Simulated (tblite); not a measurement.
# GFN1-xTB run of CH5FSn (SMILES F[CH2][SnH3])

Wanted: a geometry optimisation of CH5FSn. 

Program for the calculation: tblite 0.8.0.

21 further runs of the same task are left out: 21 set aside as unsound or not needed.

### 1 The system as given

CH5FSn: 8 atoms, total charge 0, spin state singlet. As SMILES, `F[CH2][SnH3]`. The shape comes from GFN2-xTB, which is rough for such elements, and wasn't checked as a minimum. The run starts from this shape.

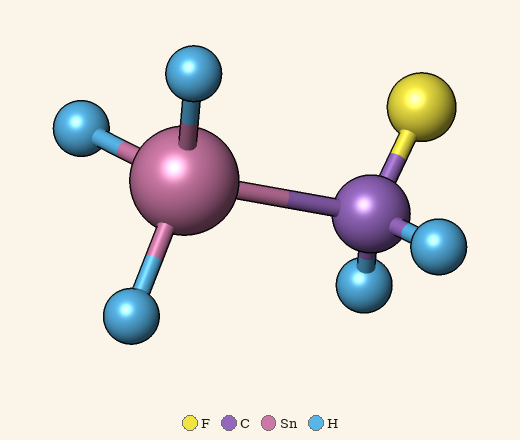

The structure, seen from a chosen angle (fluorine yellow, carbon purple, tin pink, hydrogen blue).

### 2 A geometry optimisation at GFN1-xTB

The input, geom.xyz:

```xyz
8
start geometry
F     -1.159150     1.393910    -1.025300
C     -0.540110     0.177050    -0.999320
Sn     0.503930    -0.206060     0.889140
H      0.159450     0.158100    -1.836100
H     -1.311200    -0.575690    -1.167490
H     -0.548060    -0.158450     2.171270
H      1.203310    -1.710880     0.818120
H      1.691820     0.922020     1.149680
```

The input, calc.py:

```python
import json
import numpy as np
from tblite.interface import Calculator
from tblite.interface import symbols_to_numbers
from scipy.optimize import minimize

symbols = list(map(str, np.loadtxt("geom.xyz", skiprows=2, usecols=0, dtype=str, ndmin=1)))
numbers = np.array(symbols_to_numbers(symbols))
positions = np.loadtxt("geom.xyz", skiprows=2, usecols=(1, 2, 3), ndmin=2) / 0.529177210903

calc = Calculator("GFN1-xTB", numbers, positions, charge=0, uhf=0)
calc.set("verbosity", 0)
calc.set("accuracy", 0.01)
last, frames, energies, grads = [None], [], [], []

def fun(x):
    calc.update(x.reshape(-1, 3))
    last[0] = calc.singlepoint(last[0])
    return float(last[0].get('energy')), last[0].get('gradient').ravel()

def show(x):
    e, g = fun(x)
    frames.append(x.reshape(-1, 3).tolist())
    energies.append(e)
    grads.append(g.reshape(-1, 3).tolist())
    print(f"{len(energies) - 1:4d} {e:16.9f} {np.abs(g).max():12.3e} {np.linalg.norm(g):12.3e}")

print("step      energy/Eh       max grad     grad norm")
show(positions.ravel())
opt = minimize(fun, positions.ravel(), jac=True, method="BFGS", callback=show, options={"gtol": 3e-05, "maxiter": 500})
print("converged:", opt.success, "-", opt.message)
fun(opt.x)
wfn = last[0]
final = opt.x.reshape(-1, 3)
print("final geometry (angstrom)")
for s, p in zip(symbols, final * 0.529177210903):
    print(f"{s:<2} {p[0]:12.6f} {p[1]:12.6f} {p[2]:12.6f}")
print(f"Total energy: {wfn.get('energy') * 27.211386:.8f} eV")
eps = np.atleast_2d(wfn.get("orbital-energies")) * 27.211386
occ = np.atleast_2d(wfn.get("orbital-occupations"))
filled = occ.sum(axis=0) if eps.shape[0] == 1 else occ[0]
homo = np.nonzero(filled > 0.5)[0].max()
print(f"HOMO {eps[0, homo]:.4f} eV")
if homo + 1 < eps.shape[1]:
    print(f"LUMO {eps[0, homo + 1]:.4f} eV, gap {eps[0, homo + 1] - eps[0, homo]:.4f} eV")
mu = wfn.get("dipole") * 2.541746
print(f"Dipole moment: {np.linalg.norm(mu):.4f} D, components " + " ".join(f"{c:.4f}" for c in mu))
q = wfn.get("charges")
print("Charges:", " ".join(f"{s}{i + 1}={c:+.4f}" for i, (s, c) in enumerate(zip(symbols, q))))
out = {k: np.asarray(wfn.get(k)).tolist() for k in ("energy", "gradient", "charges", "dipole", "orbital-energies", "orbital-occupations")}
out.update(symbols=symbols, positions=(positions * 0.529177210903).tolist(), final=final.tolist(), frames=frames, step_energies=energies, grads=grads, success=bool(opt.success))
json.dump(out, open("results.json", "w"))
```

Started as:

```bash
python calc.py
```

What it wrote:

```text
step      energy/Eh       max grad     grad norm
   0    -12.410320946    5.396e-03    9.122e-03
   1    -12.410392769    3.995e-03    6.855e-03
   2    -12.410493377    2.952e-03    4.593e-03
   3    -12.410538115    2.680e-03    5.078e-03
   4    -12.410575487    2.266e-03    5.124e-03
   5    -12.410629007    2.364e-03    4.623e-03
   6    -12.410667366    1.714e-03    4.001e-03
   7    -12.410692743    1.266e-03    3.370e-03
   8    -12.410709560    1.319e-03    2.937e-03
   9    -12.410725084    1.562e-03    3.013e-03
  10    -12.410745041    1.525e-03    3.647e-03
  11    -12.410772463    1.619e-03    4.314e-03
  12    -12.410802877    1.981e-03    4.117e-03
  13    -12.410827205    1.330e-03    3.147e-03
  14    -12.410842897    1.319e-03    2.802e-03
  15    -12.410858145    1.768e-03    3.165e-03
  16    -12.410879423    1.679e-03    3.620e-03
  17    -12.410900969    1.693e-03    3.381e-03
  18    -12.410917324    1.070e-03    2.720e-03
  19    -12.410929377    9.699e-04    2.423e-03
  20    -12.410939735    1.263e-03    2.395e-03
  21    -12.410949001    1.022e-03    2.067e-03
  22    -12.410954858    5.342e-04    1.346e-03
  23    -12.410957304    4.673e-04    8.906e-04
  24    -12.410958500    3.887e-04    8.167e-04
  25    -12.410959813    3.276e-04    8.770e-04
  26    -12.410961565    5.888e-04    9.890e-04
  27    -12.410963526    6.672e-04    1.009e-03
  28    -12.410965154    4.730e-04    8.262e-04
  29    -12.410966071    2.107e-04    5.339e-04
  30    -12.410966447    1.659e-04    3.403e-04
  31    -12.410966615    1.208e-04    2.739e-04
  32    -12.410966740    1.122e-04    2.399e-04
  33    -12.410966834    8.281e-05    1.770e-04
  34    -12.410966876    3.412e-05    8.848e-05
  35    -12.410966886    1.906e-05    4.323e-05
converged: True - Optimization terminated successfully.
final geometry (angstrom)
F     -1.098659     1.389306    -0.898628
C     -0.528690     0.149209    -1.003011
Sn     0.501784    -0.226361     0.858949
H      0.137487     0.169801    -1.865690
H     -1.331530    -0.561430    -1.200200
H     -0.577134    -0.142546     2.114582
H      1.239525    -1.715990     0.895577
H      1.657206     0.938011     1.098423
Total energy: -337.71961057 eV
HOMO -11.9157 eV
LUMO -5.3745 eV, gap 6.5412 eV
Dipole moment: 2.0012 D, components 0.7823 -1.8217 -0.2724
Charges: F1=-0.2855 C2=+0.1585 Sn3=+0.0138 H4=+0.0223 H5=+0.0223 H6=+0.0265 H7=+0.0157 H8=+0.0263
```

Run time: 0.77 s. Hardware: 1 thread of Intel Xeon at 2.70GHz, shared host.

Steps, from the record of the run:

```csv
step,energy from the first frame kept (eV),largest force (eV/Å)
0,0.0000,0.3740
2,-0.0047,0.1887
4,-0.0069,0.1382
6,-0.0094,0.1245
8,-0.0106,0.0827
10,-0.0115,0.0975
12,-0.0131,0.1454
14,-0.0142,0.0734
16,-0.0152,0.0997
18,-0.0162,0.0716
20,-0.0168,0.0712
22,-0.0172,0.0326
24,-0.0173,0.0204
26,-0.0174,0.0340
28,-0.0175,0.0307
30,-0.0176,0.0106
32,-0.0176,0.0069
34,-0.0176,0.0028
35,-0.0176,0.0011
```

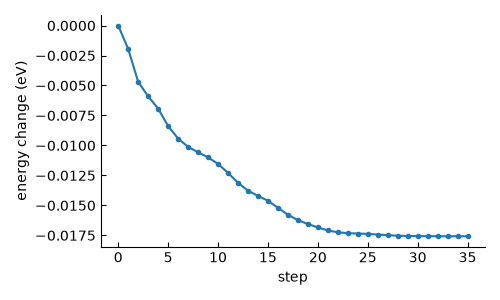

Energy along the run.

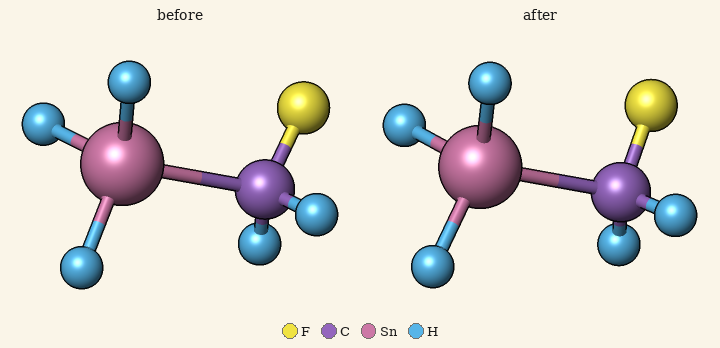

Before and after, at one scale.

After the run. Bond lengths: F1–C2 1.369 Å, C2–Sn3 2.161 Å, C2–H4 1.090 Å, C2–H5 1.090 Å, Sn3–H6 1.658 Å, Sn3–H7 1.663 Å, Sn3–H8 1.658 Å. Some angles: F1–C2–Sn3 106.9°, F1–C2–H4 107.3°, F1–C2–H5 107.3°, Sn3–C2–H4 113.2°, Sn3–C2–H5 113.2°, C2–Sn3–H6 109.5°, C2–Sn3–H7 112.7°, C2–Sn3–H8 109.6°, H4–C2–H5 108.6°, H6–Sn3–H7 108.5°.

### 3 Outcome

At GFN1-xTB:

| quantity | value |
| --- | --- |
| total energy at the end | -12.41097 Eh |
| dipole moment | 2.00 D |
| HOMO energy | -11.92 eV |
| LUMO energy | -5.37 eV |
| HOMO–LUMO gap | 6.54 eV |

**Reading.** At the final geometry: Bond lengths: F1–C2 1.369 Å, C2–Sn3 2.161 Å, C2–H4 1.090 Å, C2–H5 1.090 Å, Sn3–H6 1.658 Å, Sn3–H7 1.663 Å, Sn3–H8 1.658 Å. Some angles: F1–C2–Sn3 106.9°, F1–C2–H4 107.3°, F1–C2–H5 107.3°, Sn3–C2–H4 113.2°, Sn3–C2–H5 113.2°, C2–Sn3–H6 109.5°, C2–Sn3–H7 112.7°, C2–Sn3–H8 109.6°, H4–C2–H5 108.6°, H6–Sn3–H7 108.5°. The optimisation took 35 steps and changed the energy by -0.018 eV.
